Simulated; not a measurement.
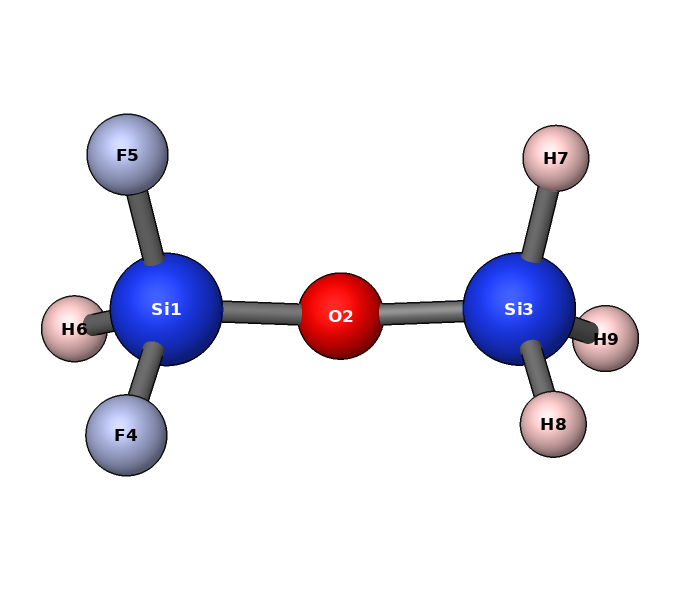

The questions are on Mulliken charges. The geometry was computed by an optimisation with PBE0-D4/def2-TZVP. Level of theory: RKS PBE0-D4/def2-TZVP.

List the Mulliken charges.

```tsv
atom	value (e)
Si1	0.74
O2	−0.33
Si3	0.28
F4	−0.30
F5	−0.30
H6	−0.04
H7	−0.02
H8	−0.02
H9	−0.02
```

Mulliken values depend strongly on the basis set and can even reverse the polarity of a bond.

Timing: the PBE0-D4/def2-TZVP vibrational analysis behind this took 57 s (wall time) on one NVIDIA H100 GPU, with 4 threads of AMD EPYC 7R13. Shared host and GPU; development build.
